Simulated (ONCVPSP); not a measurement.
# Pseudopotential generation for molybdenum: ONCV, PBE

Do these settings give a usable potential? It is generated, then checked for transferability, scattering, ghosts and hardness.

Program: ONCVPSP 4.0.1.1 (patched build). Reference atom: PBE, scalar-relativistic, spherical and spin-unpolarised. All values are calculated.

### Step 1. Settings

The settings as typed:

```
element                 : molybdenum (Mo, Z = 42)
type                    : optimised norm-conserving Vanderbilt (ONCV)
frozen core             : [Kr]
valence charge          : 6
reference configuration : 4d5 5s1
partial waves           : 5s: rc 2.65 bohr, ncon 4, nbas 8, qcut 2.3 1/bohr, 1 projector; p scattering state at 0.23 Ha: rc 2.60 bohr, ncon 4, nbas 7, qcut 3.4 1/bohr, 2 projectors, debl 2.5 Ha; 4d: rc 2.15 bohr, ncon 4, nbas 8, qcut 7.5 1/bohr, 2 projectors, debl 2.4 Ha
local potential         : polynomial inside 1.45 bohr (lpopt 5, dvloc0 -1 Ha)
core correction         : not asked for
```

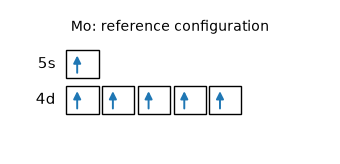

The outer shells as boxes. The arrows follow Hund's rule for the drawing; the calculation itself is spin-unpolarised.

### Step 2. Generation

The input, Mo.dat:

```
# ATOM AND REFERENCE CONFIGURATION
# atsym  z   nc   nv     iexc    psfile
  Mo 42.00    8    2        4      upf
#
#   n    l    f
    1    0    2.00
    2    0    2.00
    2    1    6.00
    3    0    2.00
    3    1    6.00
    3    2   10.00
    4    0    2.00
    4    1    6.00
    4    2    5.00
    5    0    1.00
#
# PSEUDOPOTENTIAL AND OPTIMIZATION
# lmax
    2
#
#   l,   rc,      ep,       ncon, nbas, qcut
    0    2.65    0.00    4    8    2.30
    1    2.60    0.23    4    7    3.40
    2    2.15    0.00    4    8    7.50
#
# LOCAL POTENTIAL
# lloc, lpopt,  rc(5),   dvloc0
    4    5    1.45   -1.00
#
# VANDERBILT-KLEINMAN-BYLANDER PROJECTORs
# l, nproj, debl
    0    1    2.90
    1    2    2.50
    2    2    2.40
#
# MODEL CORE CHARGE
# icmod, fcfact, rcfact
    0    0.00    0.00
#
# LOG DERIVATIVE ANALYSIS
# epsh1, epsh2, depsh
   -2.00    5.00    0.02
#
# OUTPUT GRID
# rlmax, drl
    6.00    0.01
#
# TEST CONFIGURATIONS
# ncnf
    4
# nvcnf
#   n    l    f
    2
    4    2    5.00
    5    0    0.00
#
    2
    4    2    4.00
    5    0    0.00
#
    2
    4    2    3.00
    5    0    0.00
#
    2
    4    2    5.50
    5    0    0.50
#
```

Run with:

```bash
$ oncvpsp.x < Mo.dat > Mo.out
```

What the program wrote to Mo.out (without the consistency checks and plot data):

```text
ONCVPSP  (Optimized Norm-Conservinng Vanderbilt PSeudopotential)
scalar-relativistic version 4.0.1.1, modified

#   n    l    f        energy (Ha)
    1    0    2.00    -7.2847040E+02
    2    0    2.00    -1.0288456E+02
    2    1    6.00    -9.1975058E+01
    3    0    2.00    -1.7512271E+01
    3    1    6.00    -1.3936975E+01
    3    2   10.00    -8.1208295E+00
    4    0    2.00    -2.3647141E+00
    4    1    6.00    -1.4143201E+00
    4    2    5.00    -1.3792070E-01
    5    0    1.00    -1.5018184E-01

Reference configufation results
  iterations    29
  all-electron total energy (Ha)   -4.04861934D+03

Begin loop to  construct optimized pseudo wave functions
and semi-local pseudopoentials for all angular momenta

Calculating optimized projector #   1

 for l=   0

    Fraction of norm inside rc  0.254380
    Optimizing pswf for qcut=   2.30 a_B^-1,  ecut=   2.64 Ha
    Residual kinetic energy error=  8.78D-04 Ha

    Energy error per electron        Cutoff
         Ha          eV             Ha
         0.01000     0.27211        1.49
         0.00100     0.02721        2.65
         0.00010     0.00272        8.33
         0.00001     0.00027       20.56

   Wellstate for l =  1  n =  6
     eigenvalue =   0.2300
     asymptotic potential =   0.7300
     half-point radius = 10.2557

   Wellstate for l =  1  n =  7
     eigenvalue =   2.7300
     asymptotic potential =   3.2300
     half-point radius =  4.2190

Calculating optimized projector #   1

 for l=   1

    Fraction of norm inside rc  0.096172
    Optimizing pswf for qcut=   3.40 a_B^-1,  ecut=   5.77 Ha
    Residual kinetic energy error=  3.43D-04 Ha

    Energy error per electron        Cutoff
         Ha          eV             Ha
         0.01000     0.27211        0.88
         0.00100     0.02721        2.63
         0.00010     0.00272       16.88
         0.00001     0.00027       22.49

Calculating optimized projector #   2

 for l=   1

    Fraction of norm inside rc  0.176776
    Optimizing pswf for qcut=   3.40 a_B^-1,  ecut=   5.77 Ha
    Residual kinetic energy error=  7.44D-02 Ha

    Energy error per electron        Cutoff
         Ha          eV             Ha
         0.01000     0.27211       25.02
         0.00100     0.02721       30.32
         0.00010     0.00272       40.17
         0.00001     0.00027       61.42

   Wellstate for l =  2  n =  6
     eigenvalue =   2.2621
     asymptotic potential =   2.7621
     half-point radius =  3.7621

Calculating optimized projector #   1

 for l=   2

    Fraction of norm inside rc  0.656353
    Optimizing pswf for qcut=   7.49 a_B^-1,  ecut=  28.07 Ha
    Residual kinetic energy error=  7.99D-08 Ha

    Energy error per electron        Cutoff
         Ha          eV             Ha
         0.01000     0.27211       13.17
         0.00100     0.02721       17.41
         0.00010     0.00272       20.87
         0.00001     0.00027       23.53

Calculating optimized projector #   2

 for l=   2

    Fraction of norm inside rc  0.194452
    Optimizing pswf for qcut=   7.49 a_B^-1,  ecut=  28.07 Ha
    Residual kinetic energy error=  1.67D-06 Ha

    Energy error per electron        Cutoff
         Ha          eV             Ha
         0.01000     0.27211       15.40
         0.00100     0.02721       19.55
         0.00010     0.00272       23.05
         0.00001     0.00027       25.90

Construct Vanderbilt / Kleinmman-Bylander projectors

B matrix Hermiticity error, ll=   1
   1   2    7.8192E-05

  Orthonormal projector coefficients  6.6200E+00  1.1201E+00

B matrix Hermiticity error, ll=   2
   1   2   -1.6755E-04

  Orthonormal projector coefficients -2.4864E+00  1.2499E+00

Pseudoatom total energy   -7.667978

Diagnostic tests using Vanderbilt-Kleinman-Bylander pseudopotentials
  1 or more projectors used as specified by nproj input data

   l    rcore       rmatch      e in        delta e   norm test  slope test

   0   2.6604985   2.7412770  -0.1501818  -0.0000002   1.0000004   0.9999932

   1   2.6131785   2.6925202   0.2300000   0.0000024   1.0000143   1.0000143
   1   2.6131785   2.6925202   2.7300000   0.0000154   1.0001398   1.0001398

   2   2.1579118   2.2234307  -0.1379207  -0.0000034   1.0000466   1.0000379
   2   2.1579118   2.2234307   2.2620793   0.0000278   1.0000958   1.0000958

 Testing for bound ghosts
   n   l    E NL Schr. Eq   E Basis Diag.   E Cutoff

       0                       -4.796236     26.29  WARNING - GHOST(-)
   1   0       -0.150182       -0.145655     26.29

   2   1       -0.038868       -0.011598     32.21

   3   2       -0.137924       -0.135803     73.97

 Testing for highly-localized positive-energy ghosts
       l    <radius>/rc     E Basis Diag.   E Cutoff

       1        0.501725        1.166352     32.21  WARNING - GHOST(+)

Test configuration 0

   n   l     f        eae           eps        diff
   1   0  2.0000 -728.47039780
   2   0  2.0000 -102.88456092
   2   1  6.0000  -91.97505839
   3   0  2.0000  -17.51227143
   3   1  6.0000  -13.93697492
   3   2 10.0000   -8.12082945
   4   0  2.0000   -2.36471407
   4   1  6.0000   -1.41432009
   4   2  5.0000   -0.13792070   -0.13792410   -3.40D-06
   5   0  1.0000   -0.15018184   -0.15018204   -1.96D-07

    Total energies and differences
      AE_ref= -4.04861934D+03  AE_tst= -4.04861934D+03  dif=  0.00D+00
      PS_ref= -7.66797833D+00  PS_tst= -7.66797833D+00  dif= -2.66D-15
      PSP excitation error=  2.66D-15

Test configuration 1

   n   l     f        eae           eps        diff
   1   0  2.0000 -728.71926635
   2   0  2.0000 -103.12951684
   2   1  6.0000  -92.22026278
   3   0  2.0000  -17.75824307
   3   1  6.0000  -14.18292710
   3   2 10.0000   -8.36647840
   4   0  2.0000   -2.61340332
   4   1  6.0000   -1.66434364
   4   2  5.0000   -0.38270971   -0.38033931    2.37D-03

    Total energies and differences
      AE_ref= -4.04861934D+03  AE_tst= -4.04836612D+03  dif=  2.53D-01
      PS_ref= -7.66797833D+00  PS_tst= -7.41535560D+00  dif=  2.53D-01
      PSP excitation error=  5.94D-04

Test configuration 2

psatom: WARNING lschvkbb convergence error n,l,iter=   1   0  41
ea(ii),et,emin,emax -5.049035E-01 -5.180661E-01 -5.180661E-01 -5.180661E-01
run_config: WARNING for fully non-local PS atom, stg. 1
 WARNING no output for configuration 3

Test configuration 3

psatom: WARNING lschvkbb convergence error n,l,iter=   1   0  25
ea(ii),et,emin,emax -4.587558E-01 -4.767886E-01 -4.767886E-01 -4.767886E-01
run_config: WARNING for fully non-local PS atom, stg. 1
 WARNING no output for configuration 4

Test configuration 4

   n   l     f        eae           eps        diff
   1   0  2.0000 -728.42831311
   2   0  2.0000 -102.83945102
   2   1  6.0000  -91.93016904
   3   0  2.0000  -17.46765962
   3   1  6.0000  -13.89234872
   3   2 10.0000   -8.07598366
   4   0  2.0000   -2.32228144
   4   1  6.0000   -1.37397108
   4   2  5.5000   -0.10903461   -0.10852010    5.15D-04
   5   0  0.5000   -0.13759506   -0.13804866   -4.54D-04

    Total energies and differences
      AE_ref= -4.04861934D+03  AE_tst= -4.04860905D+03  dif=  1.03D-02
      PS_ref= -7.66797833D+00  PS_tst= -7.65740029D+00  dif=  1.06D-02
      PSP excitation error= -2.92D-04
```

Run time: 4.6 s. Hardware: 1 thread of Neoverse-N1, shared host.

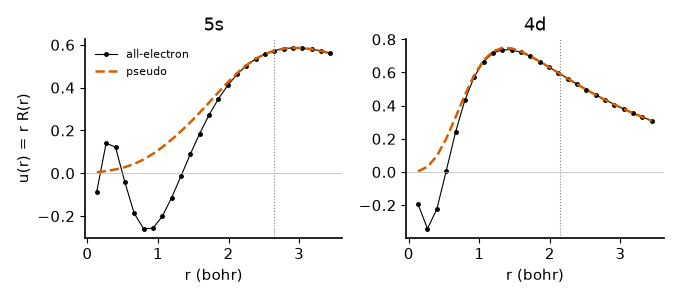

Bound waves of the atom and their pseudo partners (5s, 4d), with the matching radii dotted. The curves join 26 sampled radii, too few to resolve the innermost nodes.

### Step 3. The configuration tests of the same run

2 tests gave no usable energy difference (4d4 5s0; 4d3 5s0).

The tests as a table, with energies relative to 4d5 5s1.

```tsv
valence configuration	charge	ΔE all-electron (eV)	error AE − PS (meV)
4d5 5s0	+1	6.890	+16
4d5.5 5s0.5	0	0.280	-7.9
```

### Step 4. Logarithmic derivatives

Taken from the files of the generation run. The phase is arctan(r·R′/R) of the radial function R, unwrapped, with energies in Ha. A pole is an energy at which the radial function vanishes at the test radius. The pseudo phase is shifted by a multiple of π to meet the all-electron one at the reference energy. Levels narrower than the energy grid can be missing from the poles. The last column is the largest difference on the grid between −0.5 and +0.5 Ha.

```tsv
channel	radius (bohr)	reference (Ha)	poles AE	poles PS	window around the reference with phases within 0.05 rad (Ha)	largest difference near zero (rad)
s	2.69	-0.15	1.18	0.77, 2.25	below 0.6	0.028
p	2.64	0.23	-1.37, 1.89	1.11, 1.91	-0.7 to 1.0	0.037
d	2.18	-0.14	0.42, 4.97	0.42, 4.98	the whole range	0.000
```

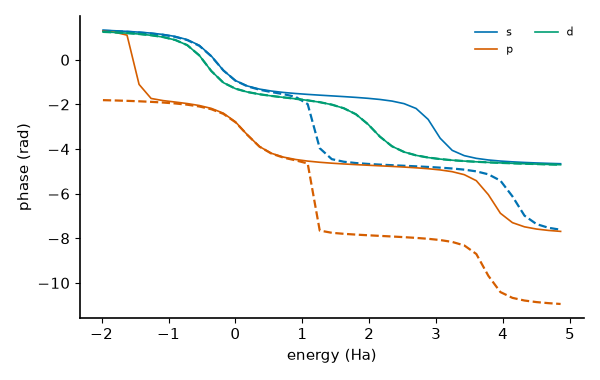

Phases by channel: all-electron solid, pseudo dashed.

### Step 5. Convergence and ghost test

From the same output: the cutoffs (Ha) at which the residual kinetic energy of the hardest occupied pseudo-wave falls to 1 and 0.1 mHa per electron are 17 Ha and 21 Ha.

The program's own ghost test: GHOST(-) flagged for s at -130.5 eV; GHOST(+) flagged for p at 31.7 eV.

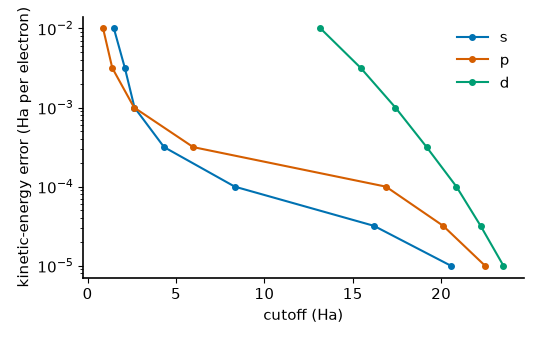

Convergence profile of the first projector's wave in each channel.

### Step 6. What came out

```
                                                quantity                                    value
  cutoffs for 1 and 0.1 mHa per electron, occupied waves                          17 Ha and 21 Ha
                                            bound ghosts                          s at -130.51 eV
                                          GHOST(+) flags                               p at 32 eV
                            largest test error (AE − PS)  +16 meV, for 4d5 5s0 (2 tests unsolved)
largest phase difference near zero energy, channels read                                0.037 rad
```

What this shows: It has a bound ghost (s), a state that the atom doesn't have, and that rules the file out. The worst unpolarised test, 4d5 5s0, is off by 16 meV on 6.9 eV; by total energies transferability rates as good where solved. Atomic tests can pass in spite of a ghost, since they solve only for the levels asked. Of the tests 2 gave no usable energy difference, which is a warning in itself. It counts as soft on the atom at that tolerance, with 17 Ha needed at the looser tolerance. At the looser tolerance the 4d wave is the slowest; 5s needs 3 Ha. Near zero energy the largest phase difference among the channels read is 0.04 rad, in the p channel. The program also flags highly localised states, GHOST(+) (p). All of this concerns the isolated atom, not yet a solid.
